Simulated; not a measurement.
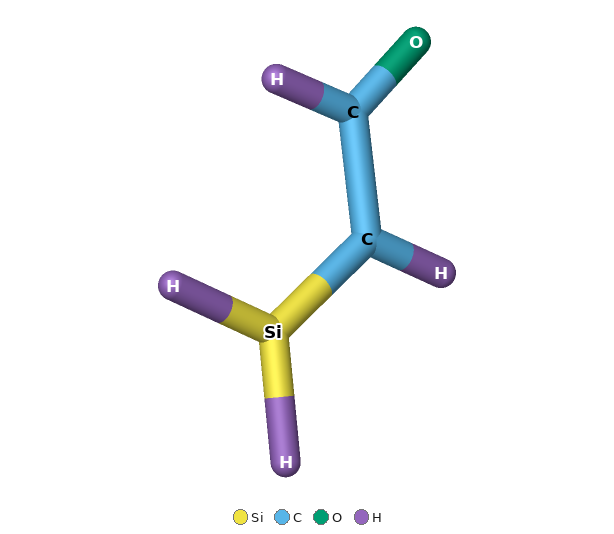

Rendered structure (stick style). Every bond is drawn as one stick, whatever its order.

Question: What is the molecular formula?

Answer: C₂H₄OSi, 8 atoms: 2 carbon, 4 hydrogen, 1 oxygen and 1 silicon.

Question: How many atoms are distinct by symmetry?

Answer: 8: 1 Si, 1 C, 1 C, 1 O, 1 H, 1 H, 1 H, 1 H.

Question: Give the symmetry (Schoenflies symbol).

Answer: Cs.

Question: Count the bonded pairs by element.

Answer: 2 Si–H, 2 C–H, 1 C–Si, 1 C–C, 1 C–O. Sticks follow a distance rule.

The parts below concern this one geometry. Atoms keep their numbers from picture to picture. The computed structure is the end point of a PBE0-D4/def2-TZVP optimisation. No frequency run is at hand to confirm it as a minimum.

### Charges

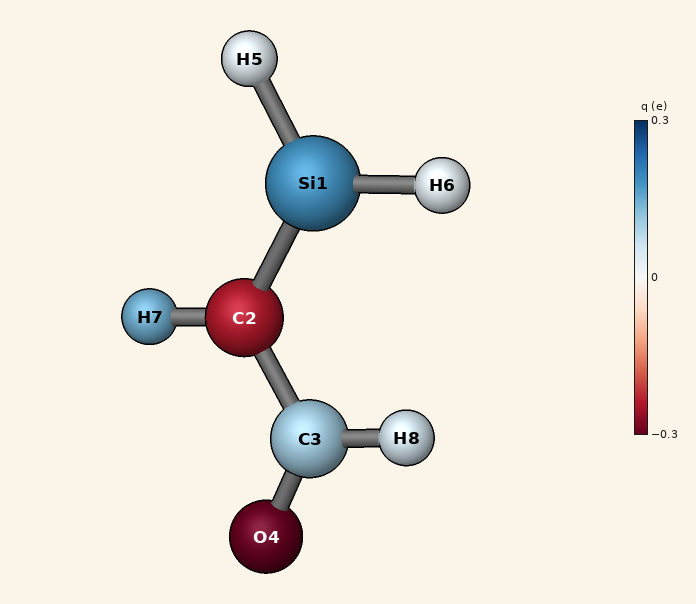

Atoms are coloured by their Mulliken charges. No frequency run is at hand to confirm it as a minimum. Level of theory: RKS PBE0-D4/def2-TZVP.

List the Mulliken charges.

```json
{"atom": "Si1", "value (e)": "0.18"}
{"atom": "C2", "value (e)": "−0.24"}
{"atom": "C3", "value (e)": "0.10"}
{"atom": "O4", "value (e)": "−0.30"}
{"atom": "H5", "value (e)": "0.03"}
{"atom": "H6", "value (e)": "0.03"}
{"atom": "H7", "value (e)": "0.14"}
{"atom": "H8", "value (e)": "0.05"}
```

### Electronic properties

No frequency run is at hand to confirm it as a minimum. Properties computed with RKS PBE0-D4/def2-TZVPP.

Predict the main results.

- HOMO energy (Kohn–Sham orbital): −7.14 eV
- LUMO energy (Kohn–Sham orbital): −2.49 eV
- HOMO–LUMO gap: 4.65 eV
- dispersion correction: −12.4 kJ/mol

### Dipole moment

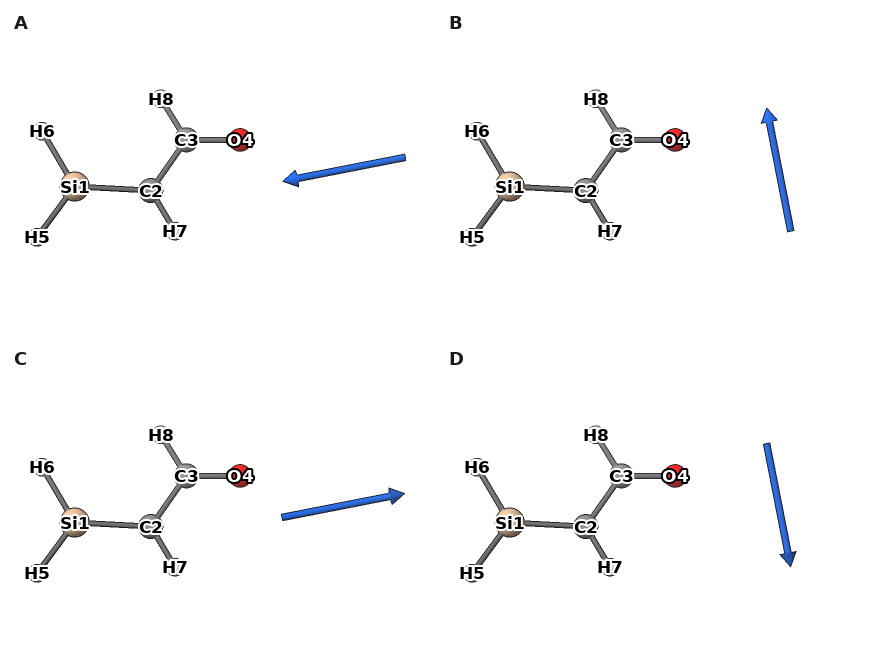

The same molecule four times, each with an arrow. No frequency run is at hand to confirm it as a minimum. Level of theory: RKS PBE0-D4/def2-TZVP.

Question: Which arrow points along the dipole moment, from the negative to the positive end?

Answer: A. The dipole moment is 4.86 D; it points from the side of O4 to the side of H5 (the outermost atoms at the two ends).

Mulliken values depend strongly on the basis set and can even reverse the polarity of a bond.

Wall-clock times with 8 atoms in the input: PBE0-D4/def2-TZVPP, 2.8 s; PBE0-D4/def2-TZVP, 26 s. They ran on 2 threads of Arm Neoverse V2. Launch command: `dft run in.yaml --threads 2 --pin off --events-out ev --progress --plain --max-ram 4352MiB`. This isn't a like-for-like benchmark. The hosts were shared, and the program was a development build.
